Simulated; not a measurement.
# Single-point calculation of Sn$_{3}$O$_{2}$

The run: single-point calculation of Sn$_{3}$O$_{2}$ (5 atoms in the cell). Method and program: DFT PBE, scalar-relativistic, plane waves, PAW, no spin polarisation.

The structure was built on a prototype by a generator; it need not be a known phase. It belongs to a series of runs on one base structure; here: anti-A-type sesquioxide type (P-3m1, No. 164). Figures and captions count atoms from 1; the log counts them from 0 in places.

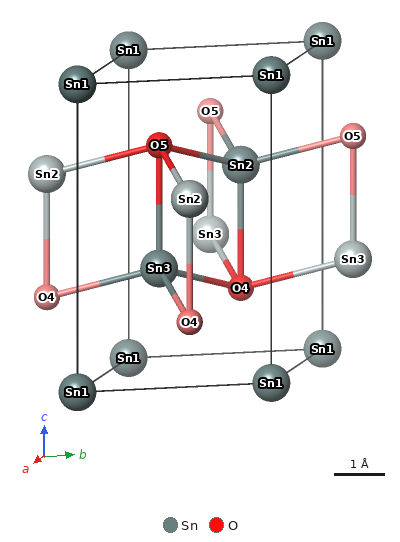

*The structure (ball-and-stick view of the cell of the calculation, seen slightly off an axis; neighbours outside the cell are drawn fainter; atoms are numbered from 1 in the order of the input).*

Input
```yaml
crystal:
  lattice:
    - [4.0604892877, 0.0, 0.0]
    - [-2.0302446438, 3.5164868749, 0.0]
    - [0.0, 0.0, 6.3174617598]
  atoms:
    - { symbol: Sn, position: [0.0, 0.0, 0.0] }
    - { symbol: Sn, position: [0.3333333333, 0.6666666667, 0.645] }
    - { symbol: Sn, position: [0.6666666667, 0.3333333333, 0.355] }
    - { symbol: O, position: [0.3333333333, 0.6666666667, 0.245] }
    - { symbol: O, position: [0.6666666667, 0.3333333333, 0.755] }
basis:
  ecutwfc: 420
kpoints:
  mp_grid: { grid: [6, 6, 4] }
hamiltonian:
  xc: pbe
scf:
  occupations: { method: gaussian, width: 0.1 }
  lower_state_search: "off"
output:
  forces: true
  stress: true
  eigenvalues: true
```

Launched with:
```bash
dft run input.yaml --threads 1 --pin off --max-ram 2560MiB --backend cpu --events-out ev --progress --plain --runs-dir out
```

What the program printed
```
Engine: dft, x86_64-unknown-linux-gnu
Pseudopotentials: kind: paw
Pseudopotential: Sn, paw, valence charge 14, recommended cutoff 420 eV (normal), Sn.paw
Pseudopotential: O, paw, valence charge 6, recommended cutoff 420 eV (normal), O.paw
Functional definition: PBE
  parameter kappa = 0.804
  parameter beta = 0.06672455060314922
  exchange = pbe_x(kappa = kappa, mu = beta*pi^2/3)
  correlation = pbe_c(beta = beta)
Crystal: 5 atoms, lattice volume = 90.205 Å³
Basis set: ecut = 420 eV, 1773 PW (Γ), exchange–correlation on 60×60×90 points (8 copies of the dense FFT grid, shifted against one another)
Bands: 33, of which v1, the nominal top of the filled ones, is band 27 counted from 1 (26 counted from 0)
Symmetry: 12 space group operations
Space group: P-3m1 (ITA 164), of the structure as read, at distance tolerance 4.5e-5 Å
k-points: 24 of 144
Non-local potential: Sn, projectors of the file, l = 0: 2, l = 1: 2, l = 2: 2, l = 3: 2
Non-local potential: O, projectors of the file, l = 0: 2, l = 1: 2, l = 2: 1
PAW form: soft (Blöchl's): semilocal exchange-correlation on the pseudo side does not see the compensation charge
PAW one-centre angular grid: Sn, 590 points (default); XC on 64 Gauss nodes
PAW one-centre angular grid: O, 110 points (default); XC on 64 Gauss nodes
Initial density: superposition of atomic densities (neutral atoms: chi_scale 0, normalization atom), corrected by the library's trained network
Initial wavefunctions: pseudopotential atomic-orbital guess
Functional: x = pbe(κ = 0.804, μ = 0.2195149727645171), c = pbe(β = 0.06672455060314922)
SCF iter   1: F=—  HF=-19203.200201 eV  |F-HF|=—  |Δ(HF+E_count)|=         —  Δρ=4.09e-3  dr2=2.07e-2  ethr=1.77e-3  ⟨swp⟩=6.9  Hψ=3469  notcnv=0
preconditioner: auto → Kerker (q_TF=auto, 2.505 Å⁻¹)  [metal: Δε(μ)=0.047 eV  Ē_g=17.699 eV  σ=0.100 eV  W_gap=0.25  n_scr=22 (ndim 8)  ℏωp=28.7 eV  f_vac=0.000  D(μ)=3.47/eV (n_scr^D=22)]
SCF iter   2: F=—  HF=-19203.195671 eV  |F-HF|=—  |Δ(HF+E_count)|=   4.53e-3  Δρ=2.54e-3  dr2=1.15e-2  ethr=3.83e-5  ⟨swp⟩=1.9  Hψ=1495  notcnv=0
SCF iter   3: F=—  HF=-19203.193902 eV  |F-HF|=—  |Δ(HF+E_count)|=   1.77e-3  Δρ=9.40e-4  dr2=2.16e-3  ethr=2.13e-5  ⟨swp⟩=2.6  Hψ=1415  notcnv=0
SCF iter   4: F=—  HF=-19203.193383 eV  |F-HF|=—  |Δ(HF+E_count)|=   5.18e-4  Δρ=5.21e-4  dr2=4.67e-4  ethr=4.01e-6  ⟨swp⟩=2.5  Hψ=1351  notcnv=0
SCF iter   5: F=—  HF=-19203.193308 eV  |F-HF|=—  |Δ(HF+E_count)|=   7.54e-5  Δρ=1.16e-4  dr2=1.52e-5  ethr=8.65e-7  ⟨swp⟩=3.0  Hψ=1479  notcnv=0
SCF iter   6: F=—  HF=-19203.193266 eV  |F-HF|=—  |Δ(HF+E_count)|=   4.20e-5  Δρ=3.49e-5  dr2=1.22e-6  ethr=2.81e-8  ⟨swp⟩=2.0  Hψ=1417  notcnv=0
SCF iter   7: F=—  HF=-19203.193266 eV  |F-HF|=—  |Δ(HF+E_count)|=   1.10e-7  Δρ=1.07e-5  dr2=1.10e-7  ethr=2.25e-9  ⟨swp⟩=2.0  Hψ=1299  notcnv=0
SCF iter   8: F=-19203.193266 eV  HF=-19203.193266 eV  |F-HF|=5.51e-9  |Δ(HF+E_count)|=   3.23e-8  Δρ=2.21e-6  dr2=9.27e-9  ethr=1.85e-10  ⟨swp⟩=8.8  Hψ=3155  notcnv=0
the search or the solves at the SCF's close seem to have found levels that the self-consistency loop had missed (the run counts 1). By its estimate they hold under 1e-12 electrons; where the run keeps them, the occupations were computed again with them
SCF 1 converged in 8 iterations: F = -19203.193266 eV  dr2 = 9.27e-9
  greatest PAW one-centre occupation: 0.992 electrons in one spin orbital (limit 2), on the Sn atom at site 0 (counted from 0), in its partial waves of l = 2
```

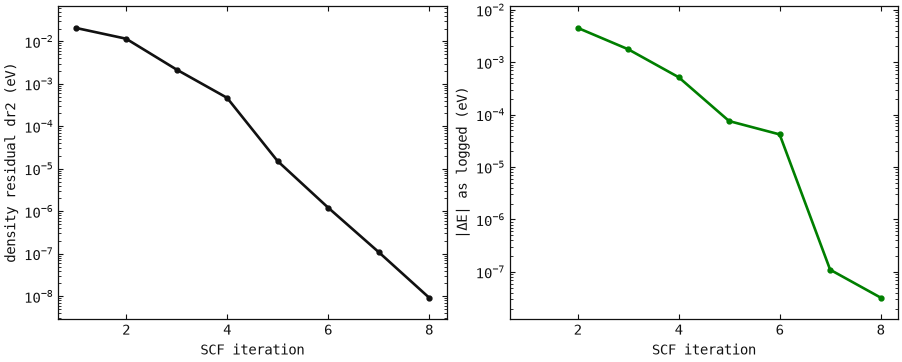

*Convergence of the self-consistent field: density residual dr2 and size of the energy change against the SCF iteration.*

The residual falls at every step.

```
SCF converged after 8 iterations
Free energy (F): -19203.193266 eV
Harris-Foulkes:  -19203.193266 eV  (|F-HF|=5.51e-9)
Internal energy: -19203.175518 eV  (E = F + TS)
E sigma→0 (E₀):  -19203.184392 eV
Entropy (-TS):   -0.017747 eV (-3.549 meV/atom)
Fermi energy:    11.810265 eV
--- Per-component energies (eV) ---
  E_band       = -201.200313
  E_kinetic    = 908.200296
  E_local      = -2951.828247  (includes V_loc(G=0)·N_el)
  E_nonlocal   = -2.051636
  E_hartree    = 1722.377304
  E_xc         = -1299.585748
  E_vxc        = -480.992543  (∫ρ·V_xc dr)
  E_paw        = -12713.586020  (= ΣΔE_a)
  E_vpaw       = -1119.288565  (= ΣTr[D̂ρ^β])
  E_aug_tail   = 0.004586  (compensation charges beyond the density's cutoff)
  E_ewald      = -4866.706053
  E_smearing   = -0.017747  (= −TS)
  E_closure    = -0.000000  (closes the sum)
  Σ components = -19203.193266   (vs F -19203.193266, Δ=0.00e0)
--- Forces (eV/Å), atoms counted from 1 ---
  atom   1  Sn     0.00000000    -0.00000000     0.00000000
  atom   2  Sn     0.00000000     0.00000000     0.85671606
  atom   3  Sn    -0.00000000    -0.00000000    -0.85671606
  atom   4  O      0.00000000     0.00000000    -0.97478544
  atom   5  O     -0.00000000    -0.00000000     0.97478544
  max |Σ_I F_I| component: 1.11e-16 eV/Å
--- Stress (GPa, compression-positive) ---
        8.494309       0.000000      -0.000000
        0.000000       8.494309      -0.000000
       -0.000000      -0.000000      13.711858
  P = ⅓ Tr σ = 10.2335 GPa (102.335 kbar)
--- Band table (eV; the first three rows and the last of 24) ---
  k-point 0: bands = ["-10.6503", "-10.6503", "-10.5863", "-10.5749", "-10.5749", "-10.4696", "-10.4196", "-10.4196", "-10.3560", "-10.3560", "-10.2087", "-10.2071", "-10.2071", "-10.1426", "-10.1426", "-7.2868", "-6.7268", "2.4178", "3.0742", "6.2354", "7.1909", "7.1909", "7.5871", "7.5871", "7.8726", "10.5723", "12.9358", "12.9358", "13.8928", "13.8928", "14.1786", "14.3285", "16.6515"]
  k-point 1: bands = ["-10.6355", "-10.6355", "-10.5915", "-10.5757", "-10.5757", "-10.4605", "-10.4480", "-10.4480", "-10.3519", "-10.3519", "-10.2108", "-10.2093", "-10.2093", "-10.1301", "-10.1301", "-7.2294", "-6.7977", "2.3844", "3.0207", "6.7275", "7.2044", "7.2044", "7.5937", "7.5937", "7.9201", "10.3054", "12.4105", "12.6212", "12.6212", "14.2510", "14.2510", "15.3984", "16.4474"]
  k-point 2: bands = ["-10.6171", "-10.6171", "-10.5961", "-10.5745", "-10.5745", "-10.4804", "-10.4804", "-10.4519", "-10.3478", "-10.3478", "-10.2130", "-10.2117", "-10.2117", "-10.1189", "-10.1189", "-7.1426", "-6.8979", "2.3523", "2.9742", "7.2177", "7.2177", "7.6000", "7.6000", "7.6581", "7.6626", "9.8356", "11.6095", "12.4071", "12.4071", "14.5010", "14.5010", "15.8042", "16.3004"]
  k-point 23: bands = ["-10.6207", "-10.6207", "-10.5830", "-10.5830", "-10.5738", "-10.4702", "-10.3992", "-10.3992", "-10.3135", "-10.3065", "-10.3065", "-10.2293", "-10.2293", "-10.2253", "-10.1558", "-6.6345", "-6.6345", "3.1315", "3.1315", "3.6749", "5.0485", "7.2168", "7.2168", "8.8227", "9.3350", "9.3350", "11.2671", "11.2671", "11.7087", "13.7237", "15.9084", "15.9084", "16.0852"]
```

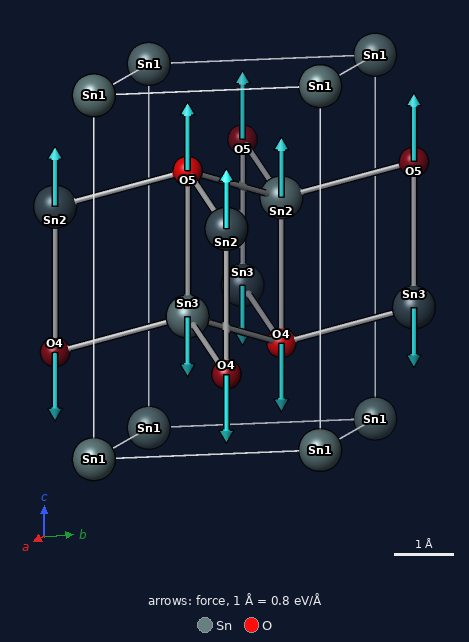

*Forces on the atoms as teal arrows (ball-and-stick view of the cell of the calculation, seen slightly off an axis; neighbours outside the cell are drawn fainter; atoms are numbered from 1 in the order of the input).*

The largest act on O4, O5 (0.97 eV/Å); Sn2, Sn3 (0.86 eV/Å). The geometry is not a stationary point of this energy.

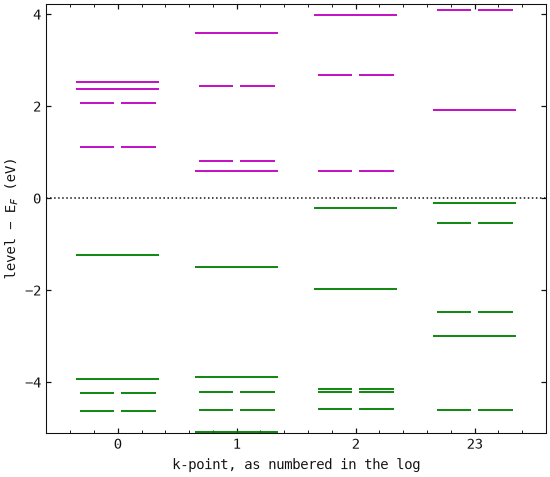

*Kohn–Sham levels near the Fermi level (dotted) at the few k-points that the log prints; levels within 0.02 eV of each other stand side by side.*

The system is metallic on the full mesh.

Key numbers

- outcome: converged
- space group (tolerance 0.01 Å): P-3m1 (164)
- electrons treated: 54
- free energy: −19203.1933 eV
- Fermi energy: 11.810 eV
- gap on the k-point mesh: none (metallic)
- pressure: 10.23 GPa
- largest force (length of the vector): 0.975 eV/Å
- hardware: 1 thread of Intel Xeon @ 2.90GHz (Ice Lake), 192 GiB of memory available, shared host
- wall time: 5.2 s
- peak memory: 0.42 GiB

The cell is under a pressure of 10.2 GPa at this level, so it is not at its equilibrium volume.
